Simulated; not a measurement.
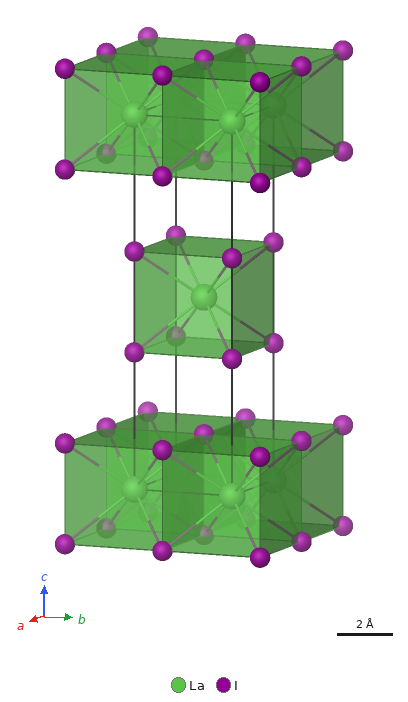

**Figure 1.** The input geometry (polyhedral view of the cell 2 times as large as that of the calculation, set on its symmetry axes, seen slightly off an axis; polyhedra are completed across the faces of the cell).

# Density-of-states calculation of LaI$_{2}$

The run: density-of-states calculation of LaI$_{2}$ (I4/mmm, 3 atoms in the cell). Method and program: DFT PBE+U by linear response, scalar-relativistic, plane waves, PAW, no spin polarisation.

It belongs to a series of runs on one base structure; here: U by linear-response. Figures and captions count atoms from 1; the log counts them from 0 in places.

Output
```
Warning: output.stress: scf.convergence.dr2_threshold = 1e-7 eV (the SCF's general default) is looser than the 3e-10 eV advised for a printed stress (1e-10 eV for each atom of the cell: 3). What an SCF threshold leaves in a stress goes as its square root, and in the free energy as the threshold itself, and one threshold admits the most on a small cell: of the crystals measured, under no hybrid functional and no lock of the moments, on runs that ended without the residual-converged pass, on stresses that held no estimate of that error, the worst erred by over 100 MPa in a component at 1e-7 eV an atom and by under 5 at 1e-10. Set scf.convergence.dr2_threshold to 3e-10 eV or tighter. The threshold is an SCF's pass mark: one that does not reach it within its budget of iterations ends unconverged, or closes short of it on a stop that the run arms, and scf.convergence.dr2_threshold's page says what that costs each kind of run
basis.fft_grid_basis auto: the FFT boxes are laid along the combinations [[1, -1, 0], [0, 1, 0], [1, 0, 1]] of the cell's own vectors, 5.536, 7.538 and 3.915 Å long. The dense box has 40×54×27 points. Along the cell's own vectors, as sized, it would have 54×54×54, 2.70 times as many. Of the 16 symmetry operations that the crystal satisfies within crystal.symmetry.tolerance (time reversal apart; of a slab, those that keep its plane) the dense box along the cell's own vectors carries 16, and the one as laid loses 14 of those. basis.fft_grid_basis: typed keeps the cell's own vectors: state it where this run's energies or levels are differenced outside the engine with another run's, or held beside a run that keeps those vectors. Those combinations have planes normal to reciprocal vector 3, as the cell's own vectors have. Each planar average written beside output.write_density, output.write_potential has a row for each plane of the box: 27. The volumetric files lie along those combinations, not along the cell's own vectors: a cube or XSF file states them, and fields.json those of NumPy files.
Engine: dft, x86_64-unknown-linux-gnu
Pseudopotentials: kind: paw
Pseudopotential: La, paw, valence charge 11, recommended cutoff 420 eV (normal), La.paw
Pseudopotential: I, paw, valence charge 17, recommended cutoff 420 eV (normal), I.paw
Functional definition: PBE
  parameter kappa = 0.804
  parameter beta = 0.06672455060314922
  exchange = pbe_x(kappa = kappa, mu = beta*pi^2/3)
  correlation = pbe_c(beta = beta)
davidson cushion auto → on  (block headroom 4 < Hubbard manifold empty extent 7; pin scf.eigensolver.cushion to override)
LR-U cycle 1: input U_eff = [0.000] eV
Crystal: 3 atoms, lattice volume = 107.444 Å³
Basis set: ecut = 420 eV, 2123 PW (Γ), FFT grids on a1−a2, a2, a1+a3, exchange–correlation on 80×108×54 points (8 copies of the dense FFT grid, shifted against one another)
Bands: 27, of which v1, the nominal top of the filled ones, is band 23 counted from 1 (22 counted from 0)
Symmetry: 16 space group operations
Space group: I4/mmm (ITA 139), of the structure as read, at distance tolerance 4.8e-5 Å
k-points: 102 of 1000
Non-local potential: La, projectors of the file, l = 0: 3, l = 1: 2, l = 2: 2, l = 3: 3
Non-local potential: I, projectors of the file, l = 0: 2, l = 1: 2, l = 2: 2, l = 3: 2
PAW form: soft (Blöchl's): semilocal exchange-correlation on the pseudo side does not see the compensation charge
PAW one-centre angular grid: La, 590 points (default); XC on 64 Gauss nodes
PAW one-centre angular grid: I, 590 points (default); XC on 64 Gauss nodes
Initial density: superposition of atomic densities (chi_scale 0.1, normalization cell, long waves of neutral atoms under a Hubbard term (reshape's long-wave potential 0.07 eV rms, cloud 3.46 Å wide))
Initial wavefunctions: pseudopotential atomic-orbital guess
Functional: x = pbe(κ = 0.804, μ = 0.2195149727645171), c = pbe(β = 0.06672455060314922)
SCF iter   1: F=—  HF=-21291.140884 eV  |F-HF|=—  |Δ(HF+E_count)|=         —  Δρ=3.41e-1  dr2=2.84e2  ethr=1.00e-1  ⟨swp⟩=3.0  Hψ=7378  notcnv=0
preconditioner: auto → Kerker (q_TF=auto, 2.360 Å⁻¹)  [metal: Δε(μ)=0.004 eV  Ē_g=3.114 eV  σ=0.050 eV  W_gap=0.04  n_scr=24 (ndim 8)  ℏωp=14.8 eV  f_vac=0.001  D(μ)=17.53/eV (n_scr^D=312)]
SCF iter   2: F=—  HF=-21292.517421 eV  |F-HF|=—  |Δ(HF+E_count)|=    1.38e0  Δρ=1.41e-1  dr2=2.18e1  ethr=1.00e-1  ⟨swp⟩=5.7  Hψ=8463  notcnv=0  defer=35
SCF iter   3: F=—  HF=-21286.032144 eV  |F-HF|=—  |Δ(HF+E_count)|=    6.49e0  Δρ=9.73e-2  dr2=1.08e1  ethr=4.85e-2  ⟨swp⟩=2.4  Hψ=6167  notcnv=0  defer=11
iter 4 solved again at ethr=2.08e-3 eV; its pass at ethr=2.39e-2 eV (dr2=9.37e-1 eV) is discarded
SCF iter   4: F=—  HF=-21280.345974 eV  |F-HF|=—  |Δ(HF+E_count)|=    5.69e0  Δρ=1.26e-2  dr2=1.02e0  ethr=2.08e-3  ⟨swp⟩=6.4  Hψ=15910  notcnv=0  defer=212
SCF iter   5: F=—  HF=-21281.062624 eV  |F-HF|=—  |Δ(HF+E_count)|=   7.17e-1  Δρ=7.85e-2  dr2=8.32e0  ethr=2.08e-3  ⟨swp⟩=6.0  Hψ=8736  notcnv=0  defer=74  recentre
SCF iter   6: F=—  HF=-21280.232414 eV  |F-HF|=—  |Δ(HF+E_count)|=   8.30e-1  Δρ=1.04e-2  dr2=2.01e-1  ethr=2.08e-3  ⟨swp⟩=5.9  Hψ=8199  notcnv=0  defer=22
SCF iter   7: F=—  HF=-21280.176917 eV  |F-HF|=—  |Δ(HF+E_count)|=   5.55e-2  Δρ=4.20e-3  dr2=5.90e-2  ethr=4.46e-4  ⟨swp⟩=5.5  Hψ=8152  notcnv=0  defer=62
SCF iter   8: F=—  HF=-21280.172877 eV  |F-HF|=—  |Δ(HF+E_count)|=   4.04e-3  Δρ=2.96e-3  dr2=1.14e-2  ethr=1.31e-4  ⟨swp⟩=4.5  Hψ=7395  notcnv=0  defer=13
SCF iter   9: F=—  HF=-21280.170992 eV  |F-HF|=—  |Δ(HF+E_count)|=   1.89e-3  Δρ=2.11e-3  dr2=6.36e-3  ethr=2.52e-5  ⟨swp⟩=3.7  Hψ=6568  notcnv=0  defer=20
SCF iter  10: F=—  HF=-21280.169005 eV  |F-HF|=—  |Δ(HF+E_count)|=   1.99e-3  Δρ=3.74e-4  dr2=1.99e-4  ethr=1.41e-5  ⟨swp⟩=4.2  Hψ=7436  notcnv=0  defer=5
SCF iter  11: F=—  HF=-21280.169036 eV  |F-HF|=—  |Δ(HF+E_count)|=   3.04e-5  Δρ=3.76e-4  dr2=1.58e-4  ethr=4.42e-7  ⟨swp⟩=4.1  Hψ=6590  notcnv=0  defer=3
SCF iter  12: F=—  HF=-21280.168975 eV  |F-HF|=—  |Δ(HF+E_count)|=   6.06e-5  Δρ=8.57e-5  dr2=1.04e-5  ethr=3.50e-7  ⟨swp⟩=3.3  Hψ=6501  notcnv=0  defer=5
SCF iter  13: F=—  HF=-21280.168973 eV  |F-HF|=—  |Δ(HF+E_count)|=   1.82e-6  Δρ=1.79e-5  dr2=3.17e-7  ethr=2.31e-8  ⟨swp⟩=4.5  Hψ=8611  notcnv=0
SCF iter  14: F=—  HF=-21280.168973 eV  |F-HF|=—  |Δ(HF+E_count)|=  4.47e-10  Δρ=3.71e-6  dr2=1.61e-8  ethr=7.04e-10  ⟨swp⟩=3.9  Hψ=7351  notcnv=0  defer=1
SCF iter  15: F=—  HF=-21280.168973 eV  |F-HF|=—  |Δ(HF+E_count)|=   1.07e-8  Δρ=1.98e-6  dr2=6.31e-9  ethr=3.57e-11  ⟨swp⟩=4.3  Hψ=9174  notcnv=0  defer=2
SCF iter  16: F=—  HF=-21280.168973 eV  |F-HF|=—  |Δ(HF+E_count)|=  6.55e-11  Δρ=6.65e-7  dr2=8.80e-10  ethr=1.40e-11  ⟨swp⟩=3.0  Hψ=6288  notcnv=0
SCF iter  17: F=—  HF=-21280.168973 eV  |F-HF|=—  |Δ(HF+E_count)|=  4.15e-10  Δρ=5.20e-7  dr2=2.37e-10  ethr=1.95e-12  ⟨swp⟩=4.0  Hψ=8191  notcnv=0
SCF iter  18: F=—  HF=-21280.168973 eV  |F-HF|=—  |Δ(HF+E_count)|=  5.09e-11  Δρ=9.98e-8  dr2=1.88e-11  ethr=1.00e-12  ⟨swp⟩=2.9  Hψ=5841  notcnv=0
SCF iter  19: F=-21280.168973 eV  HF=-21280.168973 eV  |F-HF|=3.64e-12  |Δ(HF+E_count)|=  1.09e-11  Δρ=4.57e-8  dr2=3.06e-12  ethr=1.00e-12  ⟨swp⟩=2.0  Hψ=5669  notcnv=0
SCF 1 converged in 19 iterations: F = -21280.168973 eV  dr2 = 3.06e-12
  greatest PAW one-centre occupation: 0.999 electrons in one spin orbital (limit 2), on the I atom at site 2 (counted from 0), in its partial waves of l = 2
LR-U reference ψ shed before the perturbed-orbit SCFs — 0.09 GiB of wavefunction and exchange-operator storage released
NSCF: frozen V_eff on 102 k-points
NSCF: frozen V_eff on 564 k-points
DFPT response loops at q = (0, -0.5, 0) (fractional): preconditioner auto → Kerker (q_TF=auto, 2.360 Å⁻¹) (partly filled bands, converged f_vac=0.032); β = 1.00, the filter's whole step (`scf.mixing.beta` (0.50) is not read by the response loops under this deck's `scf.mixing.preconditioner`; to damp them name `kerker` or `kerker_dos`, under which they read `scf.mixing.beta`, and type it under 1.00, their step now; both keys bind the ground state too); Broyden in place of MSR1
NSCF: frozen V_eff on 342 k-points
DFPT response loops at q = (0, 0, -0.5) (fractional): mixed as the last ones told, above
NSCF: frozen V_eff on 102 k-points
DFPT response loops at q = (0, 0, 0) (fractional): mixed as the last ones told, above
NSCF: frozen V_eff on 204 k-points
DFPT response loops at q = (-0.5, -0.5, -0.5) (fractional): mixed as the last ones told, above
LR-U cycle 1: largest |computed − input| of the U and V asked for = 2.4126 eV
LR-U result after 1 cycle(s), on the 2×2×2 q mesh at shift [0, 0, 0]:
  orbit [0]: n₀ = 0.3267, χ₀ = -0.1787 eV⁻¹, χ = -0.1249 eV⁻¹, U = 2.413 eV (written back: yes)
  q = [0.0000, 0.0000, 0.0000], weight 0.1250: sites [0] shifted on 102 pairs of k-points with 27 bands, 6 passes, the loops' stops and last bands leave some 3.8e-5 eV⁻¹ in χ
  q = [0.0000, 0.0000, -0.5000], weight 0.2500: sites [0] shifted on 171 pairs of k-points with 27 bands, 4 passes, the loops' stops and last bands leave some 7.4e-5 eV⁻¹ in χ
  q = [0.0000, -0.5000, 0.0000], weight 0.5000: sites [0] shifted on 282 pairs of k-points with 27 bands, 4 passes, the loops' stops and last bands leave some 4.9e-5 eV⁻¹ in χ
  q = [-0.5000, -0.5000, -0.5000], weight 0.1250: sites [0] shifted on 102 pairs of k-points with 27 bands, 8 passes, the loops' stops and last bands leave some 3.6e-5 eV⁻¹ in χ
SCF iter   1: F=—  HF=-21286.973422 eV  |F-HF|=—  |Δ(HF+E_count)|=         —  Δρ=1.47e-1  dr2=8.58e1  ethr=3.10e-3  ⟨swp⟩=5.7  Hψ=10505  notcnv=0
preconditioner: auto → Kerker (q_TF=auto, 2.360 Å⁻¹)  [metal: Δε(μ)=0.009 eV  Ē_g=3.932 eV  σ=0.050 eV  W_gap=0.10  n_scr=24 (ndim 8)  ℏωp=14.8 eV  f_vac=0.001  D(μ)=9.01/eV (n_scr^D=120)]
SCF iter   2: F=—  HF=-21281.791337 eV  |F-HF|=—  |Δ(HF+E_count)|=    5.18e0  Δρ=5.46e-2  dr2=5.62e0  ethr=3.10e-3  ⟨swp⟩=7.1  Hψ=8251  notcnv=0  defer=4
SCF iter   3: F=—  HF=-21280.832155 eV  |F-HF|=—  |Δ(HF+E_count)|=   9.59e-1  Δρ=3.47e-2  dr2=3.07e0  ethr=3.10e-3  ⟨swp⟩=4.8  Hψ=6069  notcnv=0  defer=38
SCF iter   4: F=—  HF=-21279.957519 eV  |F-HF|=—  |Δ(HF+E_count)|=   8.75e-1  Δρ=1.11e-2  dr2=5.80e-1  ethr=3.10e-3  ⟨swp⟩=5.5  Hψ=7908  notcnv=0  defer=39
SCF iter   5: F=—  HF=-21279.875987 eV  |F-HF|=—  |Δ(HF+E_count)|=   8.15e-2  Δρ=6.52e-3  dr2=9.81e-2  ethr=1.29e-3  ⟨swp⟩=4.6  Hψ=4664  notcnv=0  defer=39
SCF iter   6: F=—  HF=-21279.855316 eV  |F-HF|=—  |Δ(HF+E_count)|=   2.07e-2  Δρ=1.94e-3  dr2=1.06e-2  ethr=2.18e-4  ⟨swp⟩=6.5  Hψ=6867  notcnv=0  defer=56
SCF iter   7: F=—  HF=-21279.854280 eV  |F-HF|=—  |Δ(HF+E_count)|=   1.04e-3  Δρ=5.81e-4  dr2=7.31e-4  ethr=2.36e-5  ⟨swp⟩=4.1  Hψ=5165  notcnv=0  defer=45
SCF iter   8: F=—  HF=-21279.854259 eV  |F-HF|=—  |Δ(HF+E_count)|=   2.10e-5  Δρ=1.79e-4  dr2=6.81e-5  ethr=1.63e-6  ⟨swp⟩=2.5  Hψ=4539  notcnv=0  defer=38
SCF iter   9: F=—  HF=-21279.854259 eV  |F-HF|=—  |Δ(HF+E_count)|=   8.75e-7  Δρ=2.56e-5  dr2=1.11e-6  ethr=1.51e-7  ⟨swp⟩=2.0  Hψ=4049  notcnv=0  defer=39
SCF iter  10: F=—  HF=-21279.854260 eV  |F-HF|=—  |Δ(HF+E_count)|=   1.56e-7  Δρ=7.84e-6  dr2=1.03e-7  ethr=2.46e-9  ⟨swp⟩=2.1  Hψ=4119  notcnv=0  defer=39
SCF iter  11: F=-21279.854260 eV  HF=-21279.854260 eV  |F-HF|=4.33e-9  |Δ(HF+E_count)|=   3.81e-8  Δρ=2.69e-6  dr2=9.85e-9  ethr=2.22e-10  ⟨swp⟩=16.7  Hψ=25071  notcnv=0
SCF 2 converged in 11 iterations: F = -21279.854260 eV  dr2 = 9.85e-9
SCF converged after 11 iterations
Free energy (F): -21279.854260 eV
Harris-Foulkes:  -21279.854260 eV  (|F-HF|=4.33e-9)
Internal energy: -21279.853579 eV  (E = F + TS)
E sigma→0 (E₀):  -21279.853919 eV
Entropy (-TS):   -0.000681 eV (-0.227 meV/atom)
Fermi energy:    10.052106 eV
--- Per-component energies (eV) ---
  E_band       = -747.121748
  E_kinetic    = 572.024444
  E_local      = -4174.365129  (includes V_loc(G=0)·N_el)
  E_nonlocal   = -87.621364
  E_hartree    = 2122.876729
  E_xc         = -396.967463
  E_vxc        = -406.824547  (∫ρ·V_xc dr)
  E_hubbard    = 0.256555  (on-site DFT+U / exact-exchange correction)
  E_vhub       = 0.250941  (the Hubbard potential's part of the band-sum identity)
  E_paw        = -15048.290360  (= ΣΔE_a)
  E_vpaw       = -896.339393  (= ΣTr[D̂ρ^β])
  E_aug_tail   = 0.000016  (compensation charges beyond the density's cutoff)
  E_ewald      = -4267.767006
  E_smearing   = -0.000681  (= −TS)
  E_closure    = 0.000000  (closes the sum)
  Σ components = -21279.854260   (vs F -21279.854260, Δ=0.00e0)
--- Forces (eV/Å), atoms counted from 1 ---
  atom   1  La     0.00000000    -0.00000000    -0.00000000
  atom   2  I      0.00000000     0.00000000    -0.11542842
  atom   3  I      0.00000000     0.00000000     0.11542842
  max |Σ_I F_I| component: 1.39e-17 eV/Å
--- Stress (GPa, compression-positive) ---
        2.007259       0.000000      -0.000000
        0.000000       2.007259      -0.000000
        0.000000       0.000000       2.120776
  P = ⅓ Tr σ = 2.0451 GPa (20.451 kbar)
--- Band table (eV; the first three rows and the last of 102) ---
  k-point 0: bands = ["-36.0976", "-36.0973", "-36.0945", "-36.0943", "-36.0855", "-36.0855", "-36.0855", "-36.0855", "-36.0829", "-36.0811", "-23.7938", "-7.7686", "-7.1813", "-7.1813", "-4.3949", "-3.4926", "4.1760", "6.8091", "6.8091", "7.4667", "7.4667", "7.6381", "8.7427", "10.9049", "11.5904", "11.8629", "11.8984"]
  k-point 1: bands = ["-36.0976", "-36.0974", "-36.0942", "-36.0941", "-36.0856", "-36.0856", "-36.0856", "-36.0855", "-36.0828", "-36.0810", "-23.7852", "-7.7308", "-7.2805", "-7.2296", "-4.2412", "-3.5123", "4.3766", "6.4887", "6.8098", "6.8398", "7.0749", "7.5325", "9.3240", "10.9795", "11.7134", "11.8438", "11.8542"]
  k-point 2: bands = ["-36.0978", "-36.0977", "-36.0934", "-36.0934", "-36.0859", "-36.0857", "-36.0857", "-36.0854", "-36.0825", "-36.0808", "-23.7635", "-7.6392", "-7.4706", "-7.3526", "-3.9283", "-3.5290", "4.7782", "5.8090", "5.9263", "6.5206", "6.5464", "7.4212", "10.3867", "10.9284", "11.7672", "11.7887", "11.8827"]
  k-point 101: bands = ["-36.0975", "-36.0974", "-36.0946", "-36.0943", "-36.0858", "-36.0858", "-36.0852", "-36.0852", "-36.0829", "-36.0811", "-23.7938", "-7.7793", "-7.1814", "-7.1814", "-4.1575", "-3.7686", "5.1536", "6.0667", "7.0730", "7.0730", "7.1688", "7.1688", "8.7271", "10.5233", "11.6169", "11.8626", "11.8895"]
Occupation matrices written to [file]
--- Löwdin populations: 3 sites ---
  site symbol       q [e]
     0     La     10.8707
     1      I     17.0192
     2      I     17.0192
  spilling = 0.002022 (of n_electrons = 45.000000)
--- Occupation matrices: 1 shell (run DFT+U table (atomic); ε = 2.50e-4) ---
  La0 f_4F: site group D4h (4/mmm)
  La0 f_4F -      Tr n = 0.1087  λ = 0.009 0.009 0.010 0.013 0.015 0.015 0.038  [2× xz2 0.42 Eu(1.00) | z(x2-y2) 1.00 B2u(1.00) | z3 1.00 A2u(1.00) | 2× x(x2-3y2) 0.42 Eu(1.00) | xyz 1.00 B1u(1.00)]
  Tr n, λ and their labels are of the run-group-symmetrised matrices; stabiliser: 32 of 32 elements of G0×{1,Θ} (closed), max defect 5.9e-17 at τ = 5.3e-5
```

File populations.tsv
```
# site	symbol	l	j	q
# orbitals = lowdin
# n_electrons = 45.000000
# spilling = 0.002022
0	La	0_5S	-	1.964973
0	La	0_6S	-	0.435155
0	La	1_5P	-	5.980041
0	La	2_5D	-	2.367266
0	La	3_4F	-	0.123236
1	I	0_5S	-	1.867586
1	I	1_5P	-	5.152868
1	I	2_4D	-	9.998715
2	I	0_5S	-	1.867586
2	I	1_5P	-	5.152868
2	I	2_4D	-	9.998715
```

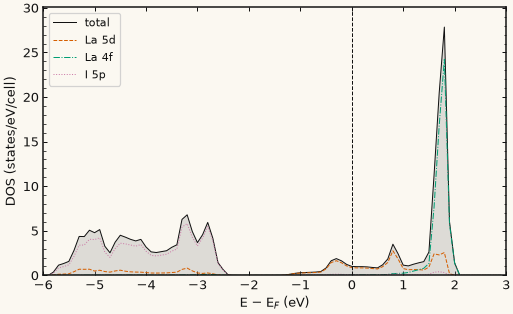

**Figure 2.** Density of states (projected on Löwdin-orthogonalised atomic shells), with energies from the Fermi level. There are states at the Fermi level: a metal at this level of theory.

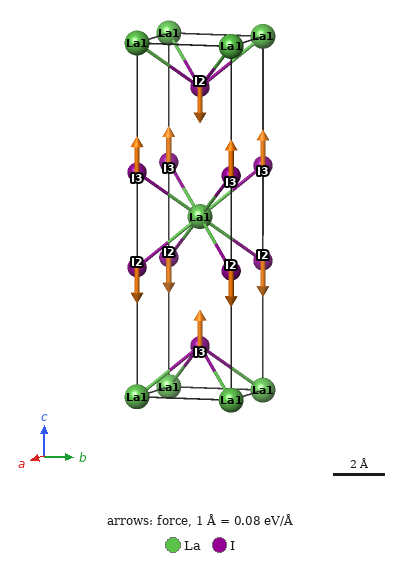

**Figure 3.** Forces on the atoms as orange arrows (ball-and-stick view of the cell 2 times as large as that of the calculation, set on its symmetry axes, seen slightly off an axis; atoms are numbered from 1 in the order of the input). The largest act on I2, I3 (0.12 eV/Å). The geometry is not a stationary point of this energy.

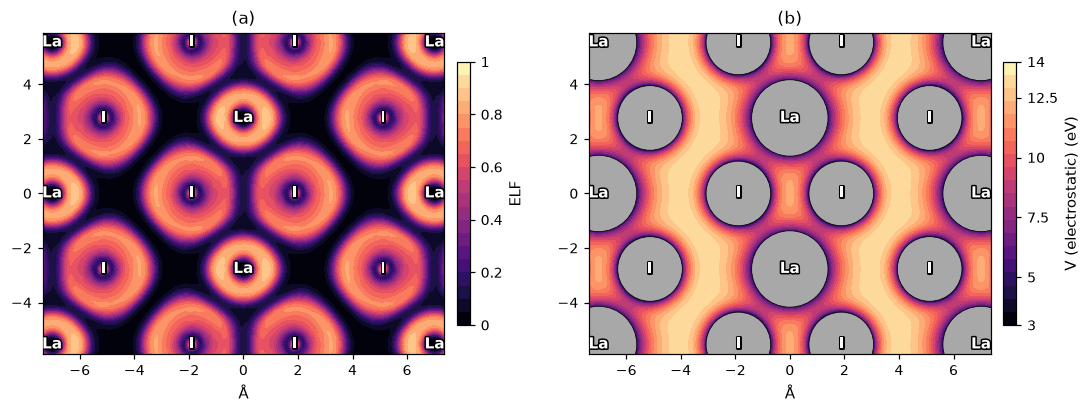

**Figure 4.** (a) electron localisation function; (b) electrostatic potential (local pseudopotential plus Hartree) felt by an electron on the (110) plane of the conventional cell. Grey discs, where drawn, cover atomic cores. The plane passes through La and I nuclei. La–I (3.35 Å): the ELF peaks at about 0.75 in the valence shell of I, 1.3 Å from its nucleus, and drops to about 0.10 between the two atoms; a polar contact without a shared pair, in a metal. The strong features right at La lie inside the PAW spheres (semicore, d or f shells) and say nothing about bonding. Outside the cores the potential energy rises away from the atoms and is highest about 2.2 Å from the nearest atoms; outside the discs it spans about 10 eV, and its zero is arbitrary. In a PAW calculation such maps are meaningful between the atoms, not at the nuclei.

The run was set up as follows.

Input
```yaml
crystal:
  lattice:
    - [-1.9573229501, 1.9573229501, 7.0112651553]
    - [1.9573229501, -1.9573229501, 7.0112651553]
    - [1.9573229501, 1.9573229501, -7.0112651553]
  atoms:
    - { symbol: La, position: [0.0, 0.0, 0.0] }
    - { symbol: I, position: [0.3655108958, 0.3655108958, 0.0] }
    - { symbol: I, position: [0.6344891042, 0.6344891042, 0.0] }
basis:
  ecutwfc: 420
  ecutrho_ratio: 4
kpoints:
  mp_grid: { grid: [10, 10, 10] }
hamiltonian:
  xc: pbe
  hubbard:
    sites: [{ species: La, l: f, u_eff: linear-response }]
    lr: { qmesh: [2, 2, 2] }
    projectors: atomic
scf:
  occupations: { method: gaussian, width: 0.05 }
output:
  forces: true
  stress: true
  eigenvalues: true
  populations: true
  hubbard: { sites: [{ species: La, l: f }] }
  dos: { projected: true, de: 0.02 }
  write_density: true
  write_potential: true
  elf: true
  volumetric_format: npy
```

Run as:
```bash
dft run input.yaml --threads 4 --pin off --max-ram 6144MiB --backend cpu --events-out ev --progress --plain --runs-dir out
```

Results in brief

```csv
quantity,value
outcome,converged
space group (tolerance 0.01 Å),I4/mmm (139)
electrons treated,45
free energy,−21279.8543 eV
Fermi energy,10.052 eV
gap on the k-point mesh,none (metallic)
pressure,2.05 GPa
largest force (length of the vector),0.115 eV/Å
hardware,"4 threads of Intel Xeon (Granite Rapids), 16 GiB of memory available, shared host"
wall time,87 s (CPU time 5.3 min)
peak memory,2 GiB
```

The program warns: the SCF threshold is looser than advised for the printed stress. The cell holds an odd number of electrons but the run has no spin polarisation, so it comes out as a metal.
